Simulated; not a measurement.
# GeH₄···H₂O: what the fields show

The calculation's input:

```
crystal:
  periodic: [false, false, false]
  atoms:
    - { symbol: Ge, position_ang: [0.276385, 0.043027, -0.121784] }
    - { symbol: H, position_ang: [0.109961, -0.060896, 1.413546] }
    - { symbol: H, position_ang: [1.790258, -0.009018, -0.417561] }
    - { symbol: H, position_ang: [-0.304329, 1.364057, -0.632611] }
    - { symbol: H, position_ang: [-0.397191, -1.166077, -0.785764] }
    - { symbol: O, position_ang: [-2.481067, 0.070158, 0.993497] }
    - { symbol: H, position_ang: [-2.718761, -0.846272, 0.805626] }
    - { symbol: H, position_ang: [-1.741255, -0.024679, 1.63155] }
basis:
  gaussian: { orbitals: def2-SVP }
hamiltonian:
  xc: pbe0
  dispersion: d4
relax:
  f_tol: 0.03
  max_steps: 50
output:
  orbitals: {}
```

Launched as:

```sh
dft run input.yaml --threads 1 --pin off --max-ram 2048MiB --backend cpu --events-out ev --progress --plain --runs-dir out
```

The fields are those of the run's last geometry, not of the input's.

Computed with RKS PBE0-D4/def2-SVP.

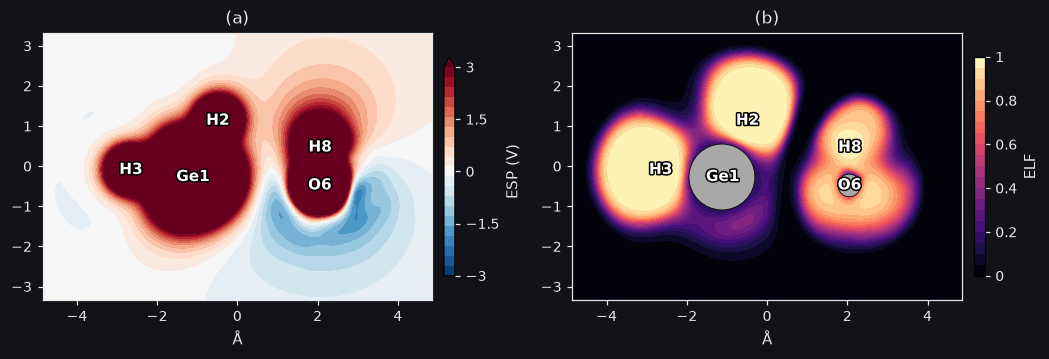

Figure 1. (a) electrostatic potential; (b) electron localisation function on the plane of atoms H2, Ge1 and H3. Grey discs cover the atomic cores in the ELF map.

> What does the map show?

The plane passes through Ge, H and O nuclei. Ge1···O6 (3.18 Å): the ELF dips to about 0.05 between them. O–H (0.96 Å): the ELF climbs to about 1 towards the hydrogen, as it does in any bond to H (an ordinary covalent bond to hydrogen). Ge–H (1.54 Å): the ELF climbs to about 1 towards the hydrogen. The ELF also peaks beside O6, away from the bonds: lone-pair regions. Outside the dense part of the complex the potential is most negative (−1.9 V) near O6.

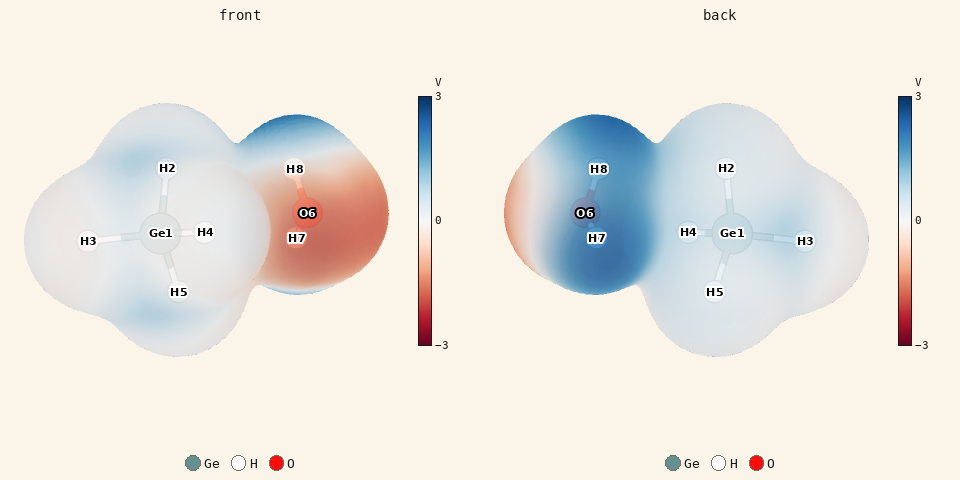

Figure 2. The molecular electrostatic potential painted on the density surface at 0.002 e/bohr³, seen from the front and from behind; red is negative and blue positive.

> Which sites attract a positive test charge, and which a negative one?

A positive charge is drawn to the negative regions and a negative charge to the positive ones. The most negative region (about −1.7 V) lies over O6, the most positive (about +2.3 V) over H7 and H8. O6 is a likely acceptor of a hydrogen bond.

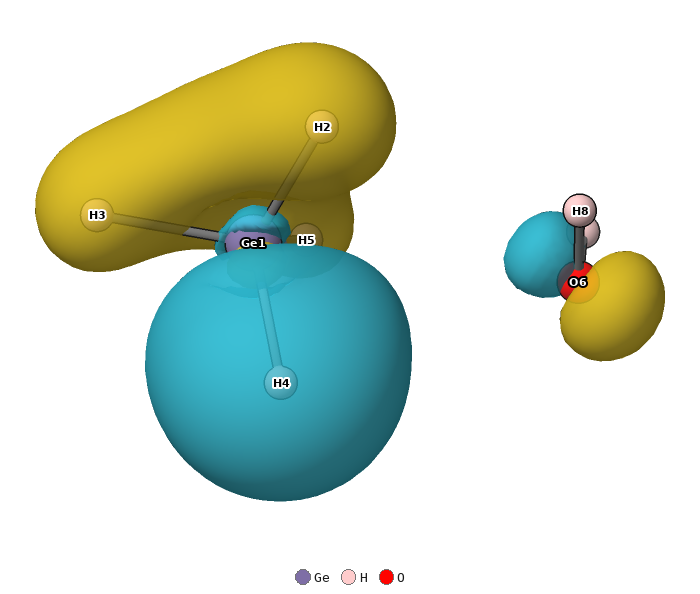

Figure 3. The HOMO−1 at ±0.1 Å⁻³ᐟ² (yellow and cyan are the two phases), seen from one side.

> What is the character of this orbital?

It lies mainly on Ge1 (about 45 %), H4 (about 35 %) and H2 (about 10 %). Its energy is −9.45 eV.

The PBE0-D4/def2-SVP relaxation behind this (8 atoms in its input) took 12 s of wall time on one thread of Intel Xeon 6975P-C (Granite Rapids), with a peak memory of 0.19 GiB. The host was shared, so the time is rough. The program was a development build.
